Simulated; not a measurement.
# Si on Pb(111): change of the work function

How does Si on the fcc site change the work function of Pb(111) as the layer fills?

Program: an electronic-structure code. Level of theory: plane-wave DFT, PBE, built-in PAW, in the first sound run; inputs show where later runs differ. Results are calculated unless marked as measured.

**1. Set-up**

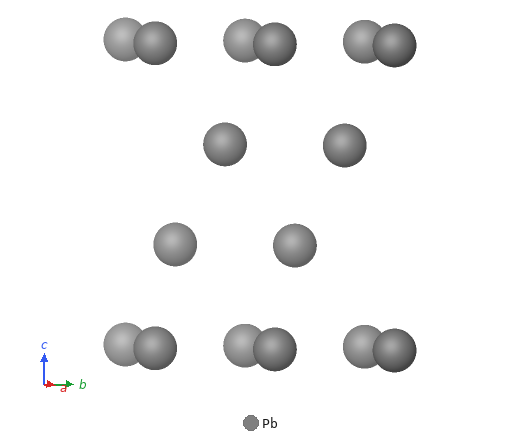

The cell as given, from the side, with the c axis up (lead grey). 1×2×1 cells are drawn. Some periodic images of atoms are drawn too.

The cell holds 4 atoms: 4 Pb. Its edges and angles: a = 3.500 Å, b = 3.500 Å, c = 26.574 Å, α = 90.0°, β = 90.0°, γ = 60.0°. Vacuum lies along c.

**2. The clean slab**

The bare slab comes first, as the zero from which every change is counted. The two lowest layers are held at bulk places and the upper ones relax. The dipole correction removes the false field that a one-sided slab makes across the periodic vacuum, so each face gets a flat vacuum level of its own.

input.yaml reads:

```yaml
crystal:
  lattice:
    - [3.5001785669, 0.0, 0.0]
    - [1.7500892834, 3.0312435567, 0.0]
    - [0.0, 0.0, 26.5736514975]
  atoms:
    - { symbol: Pb, position: [0.0, 0.0, 0.3386813438] }
    - { symbol: Pb, position: [0.3333333333, 0.3333333333, 0.4462271146] }
    - { symbol: Pb, position: [0.6666666667, 0.6666666667, 0.5537728854] }
    - { symbol: Pb, position: [0.0, 0.0, 0.6613186562] }
kpoints:
  mp_grid: { grid: [10, 10, 1] }
hamiltonian:
  xc: pbe
scf:
  occupations: { method: fermi_dirac, width: 0.1 }
  convergence: { dr2_threshold: 1.0e-08 }
efield:
  axis: 3
  dipole_correction: true
  ramp_position: 0.97
  ramp_width: 0.06
relax:
  f_tol: 0.02
  max_steps: 60
  constraints: [{ sites: [0, 1] }]
output:
  write_potential: true
  write_density: true
  volumetric_format: npy
```

On the command line:

```console
dft run input.yaml --threads 4 --pin off --max-ram 12288MiB --backend cpu --events-out ev --progress --plain --runs-dir out
```

Numbers of over 12 decimals in the logs are rounded to 6 here.

Output:

```text
Engine: dft, aarch64-unknown-linux-gnu
Pseudopotentials: kind: paw
Pseudopotential: Pb, paw, valence charge 14, recommended cutoff 420 eV (normal), Pb.paw
Functional definition: PBE
  parameter kappa = 0.804
  parameter beta = 0.066725
  exchange = pbe_x(kappa = kappa, mu = beta*pi^2/3)
  correlation = pbe_c(beta = beta)
Crystal: 4 atoms, lattice volume = 281.944 Å³
Basis set: ecut = 420 eV, 5471 PW (Γ), exchange–correlation on 48×48×360 points (8 copies of the dense FFT grid, shifted against one another)
Bands: 34, of which v1, the nominal top of the filled ones, is band 28 counted from 1 (27 counted from 0)
Symmetry: 6 space group operations
k-points: 14 of 100 (time reversal used)
Non-local potential: Pb, projectors of the file, l = 0: 2, l = 1: 2, l = 2: 2, l = 3: 2
PAW form: soft (Blöchl's): semilocal exchange-correlation on the pseudo side does not see the compensation charge
PAW one-centre angular grid: Pb, 590 points (default); XC on 64 Gauss nodes
Initial density: superposition of atomic densities (neutral atoms: chi_scale 0, normalization atom), corrected by the library's trained network
Initial wavefunctions: pseudopotential atomic-orbital guess
Functional: x = pbe(κ = 0.804, μ = 0.219515), c = pbe(β = 0.066725)
SCF iter   1: F=—  HF=-47625.331061 eV  |F-HF|=—  |Δ(HF+E_count)|=         —  Δρ=8.70e-4  dr2=1.64e-2  ethr=1.77e-3  p=0.000 e·Å  D=7.27e-14 V/Å  ΔV_dip=-0.00 eV  dr2_dipole=1.42e-8  V_vac-E_F(+/−)=3.69/3.69 eV  ⟨swp⟩=8.6  Hψ=2271  notcnv=0
efield: sawtooth ramp at fractional position 0.9700 (set: `efield.ramp_position`, or a place that a band, a saddle search or an elastic batch's reference lends), width 0.0600; the density the first Hamiltonian is built on has a dipole p = 0.000 e·Å; the dipole correction subtracts the counter field D = 7.27e-14 V/Å, which shifts the + side's vacuum level by -0.00 eV against the − side's; the planar-averaged density in the ramp window peaks in size at 1.4e-5 e/Å³
preconditioner: auto → LDOS  [metal: Δε(μ)=0.119 eV  Ē_g=15.837 eV  σ=0.100 eV  W_gap=0.29  n_scr=22 (ndim 8)  ℏωp=16.5 eV  f_vac=0.523  D(μ)=2.04/eV (n_scr^D=8)  β→1.0]
SCF iter   2: F=—  HF=-47625.332288 eV  |F-HF|=—  |Δ(HF+E_count)|=   1.23e-3  Δρ=6.22e-4  dr2=3.26e-3  ethr=2.93e-5  p=0.000 e·Å  D=2.41e-5 V/Å  ΔV_dip=-0.00 eV  dr2_dipole=1.57e-8  V_vac-E_F(+/−)=3.71/3.71 eV  ⟨swp⟩=2.4  Hψ=1031  notcnv=0  defer=2
SCF iter   3: F=—  HF=-47625.331966 eV  |F-HF|=—  |Δ(HF+E_count)|=   3.21e-4  Δρ=3.15e-4  dr2=1.03e-3  ethr=5.82e-6  p=0.000 e·Å  D=4.06e-6 V/Å  ΔV_dip=-0.00 eV  dr2_dipole=1.67e-10  V_vac-E_F(+/−)=3.73/3.73 eV  ⟨swp⟩=2.0  Hψ=881  notcnv=0  defer=2
SCF iter   4: F=—  HF=-47625.331840 eV  |F-HF|=—  |Δ(HF+E_count)|=   1.26e-4  Δρ=9.47e-5  dr2=9.45e-5  ethr=1.84e-6  p=-0.000 e·Å  D=-1.26e-6 V/Å  ΔV_dip=0.00 eV  dr2_dipole=4.91e-11  V_vac-E_F(+/−)=3.73/3.73 eV  ⟨swp⟩=2.5  Hψ=868  notcnv=0  defer=2
SCF iter   5: F=—  HF=-47625.331819 eV  |F-HF|=—  |Δ(HF+E_count)|=   2.12e-5  Δρ=2.05e-5  dr2=3.50e-6  ethr=1.69e-7  p=-0.000 e·Å  D=-6.19e-7 V/Å  ΔV_dip=0.00 eV  dr2_dipole=5.05e-12  V_vac-E_F(+/−)=3.73/3.73 eV  ⟨swp⟩=2.6  Hψ=882  notcnv=0  defer=2
SCF iter   6: F=—  HF=-47625.331849 eV  |F-HF|=—  |Δ(HF+E_count)|=   3.04e-5  Δρ=3.00e-6  dr2=6.05e-8  ethr=6.25e-9  p=-0.000 e·Å  D=-2.71e-7 V/Å  ΔV_dip=0.00 eV  dr2_dipole=8.17e-13  V_vac-E_F(+/−)=3.73/3.73 eV  ⟨swp⟩=2.5  Hψ=900  notcnv=0  defer=2
SCF iter   7: F=-47625.331849 eV  HF=-47625.331849 eV  |F-HF|=3.26e-9  |Δ(HF+E_count)|=   1.62e-8  Δρ=1.16e-6  dr2=8.91e-9  ethr=1.79e-11  p=-0.000 e·Å  D=-1.55e-8 V/Å  ΔV_dip=0.00 eV  dr2_dipole=1.77e-13  V_vac-E_F(+/−)=3.73/3.73 eV  ⟨swp⟩=9.6  Hψ=3434  notcnv=0
SCF 1 converged in 7 iterations: F = -47625.331849 eV  dr2 = 8.91e-9
  greatest PAW one-centre occupation: 0.978 electrons in one spin orbital (limit 2), on the Pb atom at site 0 (counted from 0), in its partial waves of l = 2
relax step   1: F+E_penalty+E_count = -47625.33184911 eV  Δ(F+E_penalty+E_count) = +0.000e0 eV  max|allowed force component| = 2.121e-1 eV/Å  Δτ_max = 0.0000 Å  (7 SCF iters, accepted)
Initial density: handed on by an earlier stage of this run
Initial wavefunctions: those handed on with the density
iter 1 solved again at ethr=2.50e-5 eV; its pass at ethr=3.10e-3 eV (dr2=1.40e-2 eV) is discarded
SCF iter   1: F=—  HF=-47625.345136 eV  |F-HF|=—  |Δ(HF+E_count)|=         —  Δρ=1.02e-3  dr2=1.46e-2  ethr=2.50e-5  p=-0.000 e·Å  D=-1.55e-8 V/Å  ΔV_dip=0.00 eV  dr2_dipole=3.12e-3  V_vac-E_F(+/−)=3.74/3.74 eV  ⟨swp⟩=2.0  Hψ=1967  notcnv=0  defer=2
efield: sawtooth ramp at fractional position 0.9700 (set: `efield.ramp_position`, or a place that a band, a saddle search or an elastic batch's reference lends), width 0.0600; the density the first Hamiltonian is built on has a dipole p = -0.000 e·Å; the dipole correction subtracts the counter field D = -1.55e-8 V/Å, which shifts the + side's vacuum level by +0.00 eV against the − side's; the planar-averaged density in the ramp window peaks in size at 1.5e-7 e/Å³
preconditioner: auto → LDOS  [metal: Δε(μ)=0.103 eV  Ē_g=15.822 eV  σ=0.100 eV  W_gap=0.25  n_scr=22 (ndim 8)  ℏωp=16.5 eV  f_vac=0.520  D(μ)=2.01/eV (n_scr^D=8)  β→1.0]
SCF iter   2: F=—  HF=-47625.344267 eV  |F-HF|=—  |Δ(HF+E_count)|=   8.69e-4  Δρ=3.24e-4  dr2=6.60e-4  ethr=2.50e-5  p=-0.002 e·Å  D=-1.22e-3 V/Å  ΔV_dip=0.03 eV  dr2_dipole=3.41e-6  V_vac-E_F(+/−)=3.78/3.75 eV  ⟨swp⟩=1.7  Hψ=500  notcnv=0  defer=2
SCF iter   3: F=—  HF=-47625.344229 eV  |F-HF|=—  |Δ(HF+E_count)|=   3.83e-5  Δρ=2.00e-4  dr2=2.55e-4  ethr=1.18e-6  p=-0.000 e·Å  D=-1.01e-4 V/Å  ΔV_dip=0.00 eV  dr2_dipole=1.46e-7  V_vac-E_F(+/−)=3.74/3.74 eV  ⟨swp⟩=2.0  Hψ=884  notcnv=0  defer=2
SCF iter   4: F=—  HF=-47625.344189 eV  |F-HF|=—  |Δ(HF+E_count)|=   4.02e-5  Δρ=4.18e-5  dr2=9.74e-6  ethr=4.55e-7  p=-0.000 e·Å  D=-1.35e-4 V/Å  ΔV_dip=0.00 eV  dr2_dipole=3.47e-7  V_vac-E_F(+/−)=3.74/3.74 eV  ⟨swp⟩=2.9  Hψ=865  notcnv=0  defer=2
SCF iter   5: F=—  HF=-47625.344205 eV  |F-HF|=—  |Δ(HF+E_count)|=   1.68e-5  Δρ=1.18e-5  dr2=1.44e-6  ethr=1.74e-8  p=-0.000 e·Å  D=-1.40e-4 V/Å  ΔV_dip=0.00 eV  dr2_dipole=3.16e-7  V_vac-E_F(+/−)=3.74/3.74 eV  ⟨swp⟩=2.4  Hψ=876  notcnv=0  defer=2
SCF iter   6: F=—  HF=-47625.344206 eV  |F-HF|=—  |Δ(HF+E_count)|=   4.81e-8  Δρ=2.47e-6  dr2=2.53e-8  ethr=2.56e-9  p=-0.000 e·Å  D=-1.50e-4 V/Å  ΔV_dip=0.00 eV  dr2_dipole=4.85e-9  V_vac-E_F(+/−)=3.74/3.74 eV  ⟨swp⟩=2.8  Hψ=882  notcnv=0  defer=2
SCF iter   7: F=-47625.344206 eV  HF=-47625.344206 eV  |F-HF|=1.16e-9  |Δ(HF+E_count)|=   2.26e-8  Δρ=7.53e-7  dr2=1.86e-9  ethr=1.79e-11  p=-0.000 e·Å  D=-1.47e-4 V/Å  ΔV_dip=0.00 eV  dr2_dipole=4.69e-11  V_vac-E_F(+/−)=3.74/3.74 eV  ⟨swp⟩=9.2  Hψ=3224  notcnv=0
SCF 2 converged in 7 iterations: F = -47625.344206 eV  dr2 = 1.86e-9
relax step   2: F+E_penalty+E_count = -47625.34420552 eV  Δ(F+E_penalty+E_count) = -1.236e-2 eV  max|allowed force component| = 4.831e-2 eV/Å  Δτ_max = 0.1179 Å  (7 SCF iters, accepted)
SCF iter   1: F=—  HF=-47625.344907 eV  |F-HF|=—  |Δ(HF+E_count)|=         —  Δρ=2.70e-4  dr2=1.17e-3  ethr=1.70e-5  p=-0.000 e·Å  D=-1.47e-4 V/Å  ΔV_dip=0.00 eV  dr2_dipole=2.49e-4  V_vac-E_F(+/−)=3.75/3.74 eV  ⟨swp⟩=4.1  Hψ=1311  notcnv=0  defer=6
efield: sawtooth ramp at fractional position 0.9700 (set: `efield.ramp_position`, or a place that a band, a saddle search or an elastic batch's reference lends), width 0.0600; the density the first Hamiltonian is built on has a dipole p = -0.000 e·Å; the dipole correction subtracts the counter field D = -1.47e-4 V/Å, which shifts the + side's vacuum level by +0.00 eV against the − side's; the planar-averaged density in the ramp window peaks in size at 2.6e-7 e/Å³
preconditioner: auto → LDOS  [metal: Δε(μ)=0.098 eV  Ē_g=15.823 eV  σ=0.100 eV  W_gap=0.23  n_scr=22 (ndim 8)  ℏωp=16.5 eV  f_vac=0.520  D(μ)=2.02/eV (n_scr^D=8)  β→1.0]
SCF iter   2: F=—  HF=-47625.344829 eV  |F-HF|=—  |Δ(HF+E_count)|=   7.85e-5  Δρ=8.11e-5  dr2=6.01e-5  ethr=2.09e-6  p=-0.001 e·Å  D=-4.39e-4 V/Å  ΔV_dip=0.01 eV  dr2_dipole=4.55e-6  V_vac-E_F(+/−)=3.76/3.75 eV  ⟨swp⟩=1.1  Hψ=589  notcnv=0  defer=6
SCF iter   3: F=—  HF=-47625.344816 eV  |F-HF|=—  |Δ(HF+E_count)|=   1.24e-5  Δρ=5.07e-5  dr2=1.84e-5  ethr=1.07e-7  p=-0.000 e·Å  D=-2.84e-4 V/Å  ΔV_dip=0.01 eV  dr2_dipole=5.71e-7  V_vac-E_F(+/−)=3.75/3.74 eV  ⟨swp⟩=2.1  Hψ=867  notcnv=0  defer=6
SCF iter   4: F=—  HF=-47625.344814 eV  |F-HF|=—  |Δ(HF+E_count)|=   2.17e-6  Δρ=9.05e-6  dr2=4.56e-7  ethr=3.29e-8  p=-0.000 e·Å  D=-2.68e-4 V/Å  ΔV_dip=0.01 eV  dr2_dipole=4.53e-9  V_vac-E_F(+/−)=3.75/3.74 eV  ⟨swp⟩=2.9  Hψ=901  notcnv=0  defer=6
SCF iter   5: F=—  HF=-47625.344845 eV  |F-HF|=—  |Δ(HF+E_count)|=   3.13e-5  Δρ=2.91e-6  dr2=1.04e-7  ethr=8.13e-10  p=-0.000 e·Å  D=-2.61e-4 V/Å  ΔV_dip=0.01 eV  dr2_dipole=2.89e-9  V_vac-E_F(+/−)=3.75/3.74 eV  ⟨swp⟩=2.4  Hψ=844  notcnv=0  defer=6
SCF iter   6: F=-47625.344845 eV  HF=-47625.344845 eV  |F-HF|=4.98e-9  |Δ(HF+E_count)|=   1.07e-8  Δρ=7.91e-7  dr2=5.75e-9  ethr=1.79e-11  p=-0.000 e·Å  D=-2.62e-4 V/Å  ΔV_dip=0.01 eV  dr2_dipole=2.51e-9  V_vac-E_F(+/−)=3.75/3.74 eV  ⟨swp⟩=7.6  Hψ=3443  notcnv=0
SCF 3 converged in 6 iterations: F = -47625.344845 eV  dr2 = 5.75e-9
relax step   3: F+E_penalty+E_count = -47625.34484536 eV  Δ(F+E_penalty+E_count) = -6.398e-4 eV  max|allowed force component| = 2.338e-3 eV/Å  Δτ_max = 0.0337 Å  (6 SCF iters, accepted)
NSCF: frozen V_eff on 14 k-points
the band table was solved once a step of the walk had ended and its energy, with any forces and stress, was formed, with the checks that follow a solve (2392 applications of the Hamiltonian). They found nothing against the state; the energy, forces and stress were not computed again (output.eigenvalues in the input reference)
SCF converged after 6 iterations
Free energy (F): -47625.344845 eV
Harris-Foulkes:  -47625.344845 eV  (|F-HF|=4.98e-9)
Internal energy: -47625.277923 eV  (E = F + TS)
E sigma→0 (E₀):  -47625.311384 eV
Entropy (-TS):   -0.066922 eV (-16.731 meV/atom)
Fermi energy:    2.587129 eV
Dipole field:    D = -0.000205 V/Å  (p = -0.000320 e·Å, saw-weighted, corrected)
Work function:   Φ+ = 3.7480 eV   Φ− = 3.7425 eV
Levels:          The Fermi level and band energies are counted from a zero that moves with the ramp; work functions are not
--- Per-component energies (eV) ---
  E_band       = -612.771671
  E_kinetic    = 1153.761525
  E_local      = -42978.287190  (includes V_loc(G=0)·N_el)
  E_nonlocal   = 1398.045627
  E_hartree    = 20840.285057
  E_xc         = -881.871544
  E_vxc        = -528.228469  (∫ρ·V_xc dr)
  E_paw        = -41622.020396  (= ΣΔE_a)
  E_vpaw       = -1338.634688  (= ΣTr[D̂ρ^β])
  E_aug_tail   = 0.000190  (compensation charges beyond the density's cutoff)
  E_efield     = 0.000000  (sawtooth field / dipole correction)
  E_vefield    = 0.000748  (∫n·V_field dr)
  E_ewald      = 14464.808807
  E_smearing   = -0.066922  (= −TS)
  E_closure    = -0.000000  (closes the sum)
  Σ components = -47625.344845   (vs F -47625.344845, Δ=0.00e0)
--- Forces (eV/Å), atoms counted from 1 ---
  atom   1  Pb     0.00000000     0.00000000     0.05936288
  atom   2  Pb    -0.00000000    -0.00000000    -0.05972114
  atom   3  Pb     0.00000000     0.00000000    -0.00197813
  atom   4  Pb    -0.00000000    -0.00000000     0.00233791
  max |Σ_I F_I| component: 1.52e-6 eV/Å
--- Band table (eV; the first three rows and the last of 14) ---
  k-point 0: bands = [... 24 lower, -0.8127, 0.9855, 3.4973, 5.4484, 6.0932, 6.9429, 7.0331, 8.4707, ... 2 higher]
  k-point 1: bands = [... 24 lower, -0.6240, 1.1464, 3.6061, 5.5626, 6.2350, 6.7214, 6.9377, 7.1555, ... 2 higher]
  k-point 2: bands = [... 24 lower, -0.0786, 1.5782, 3.5012, 4.2729, 4.6354, 5.4527, 5.9466, 6.4260, ... 2 higher]
  k-point 13: bands = [... 24 lower, 0.2061, 0.2748, 0.7641, 1.1084, 1.1951, 1.8852, 2.5053, 2.8581, ... 2 higher]
--- Relaxed structure (3 steps of the walk, 3 accepted, 0 SCFs on fresh bases) ---
  F+E_penalty+E_count = -47625.34484536 eV   max|allowed force component| = 2.338e-3 eV/Å
  atoms:
    - { symbol: Pb, position: [0.0, 0.0, 0.3386813438] }
    - { symbol: Pb, position: [0.333333, 0.333333, 0.4462271146] }
    - { symbol: Pb, position: [0.666667, 0.666667, 0.559476] }
    - { symbol: Pb, position: [0, 0, 0.665402] }
```

It took 8.6 s on 4 threads of Arm Neoverse V1, shared host; peak memory 0.57 GiB.

Relaxation path:

```csv
step,energy less that of the first step (eV),largest force component (eV/Å)
1,0.0000,0.2121
2,-0.0124,0.0483
3,-0.0130,0.0023
```

The run keeps the 6 symmetry operations that it works with, so distortions that break them were not tested.

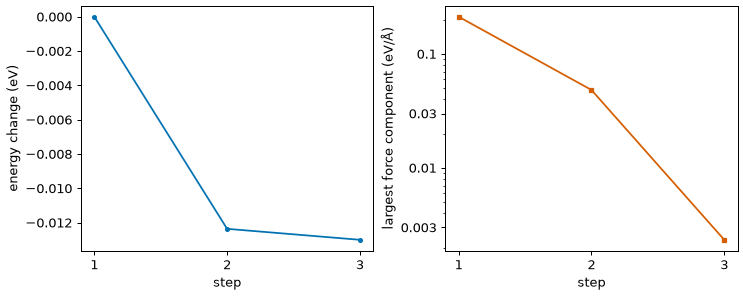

Energy and largest force along the relaxation.

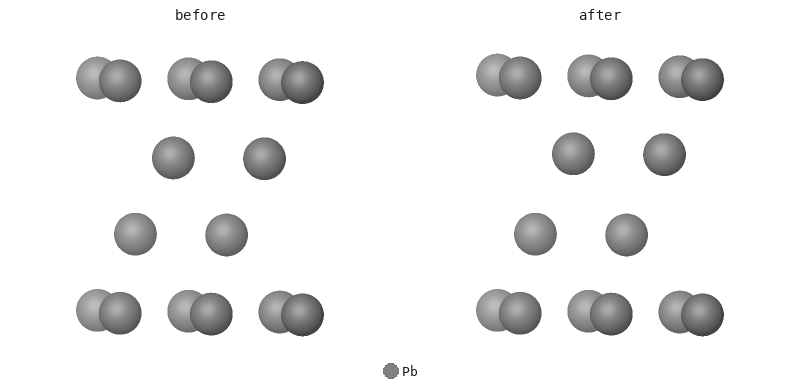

Before and after, at one scale.

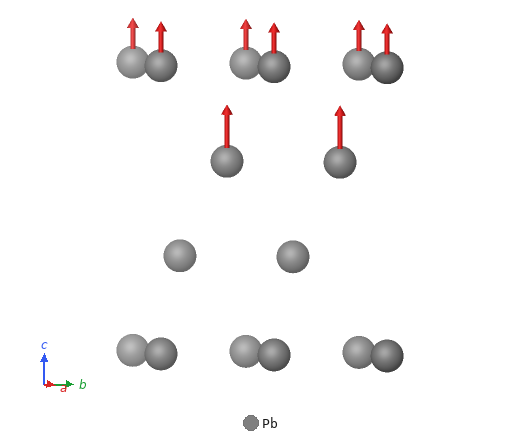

Displacements in the relaxation, exaggerated; the longest in the cell stands for 0.15 Å. 1×2×1 cells are drawn. Some periodic images of atoms are drawn too.

The atoms that moved most (Å):

```csv
atom,dx,dy,dz,length
Pb3,0.000,0.000,0.152,0.152
Pb4,0.000,0.000,0.109,0.109
```

Final coordinates:

```xyz
4
Lattice="3.5002 0.0000 0.0000 1.7501 3.0312 0.0000 0.0000 0.0000 26.5737" Properties=species:S:1:pos:R:3
Pb    0.0000    0.0000    9.0000
Pb    1.7501    1.0104   11.8579
Pb    3.5002    2.0208   14.8673
Pb    0.0000    0.0000   17.6822
```

Numbers from this step:

| Property | Result |
| --- | --- |
| energy at zero smearing | -47625.3114 eV |
| work function, upper face | 3.748 eV |
| dipole along the normal | -3.20e-4 e·Å |

Running mean over 2.858 Å of the planar mean; the ramp of the sawtooth is left out. The electron's electrostatic potential energy less the Fermi level by z:

```csv
z (Å),electron's electrostatic potential energy less the Fermi level (eV)
4,3.74
6,3.59
8,-3.19
10,-5.47
12,-5.42
14,-4.95
16,-5.71
18,-5.16
20,2.93
22,3.74
```

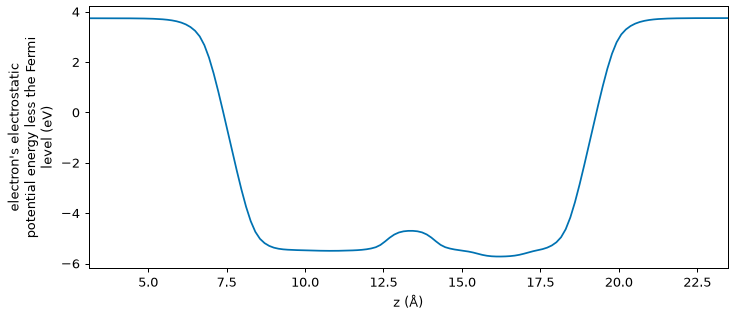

Electron's electrostatic potential energy less the Fermi level against z.

The relaxation took 3 steps and lowered the energy by 0.013 eV; the largest force on the free atoms ends at 0.0023 eV/Å.

The work function of the upper face is 3.75 eV.

(Part 1 of 6 ends here.)

[Logs are printed without paths, hosts, clocks, repeated set-up lines and the standing remarks that a program may print on its own settings, such as how far it seeks lower states.]

[Hosts, paths, dates, database ids (printed as entryN), source tags and the programs' standing remarks are cut or masked in the printed files.]

[Maps of the electrostatic potential energy from the program leave out the sawtooth potential of an applied field or a dipole correction, so their vacuum need not be flat; planar profiles and work functions include it.]
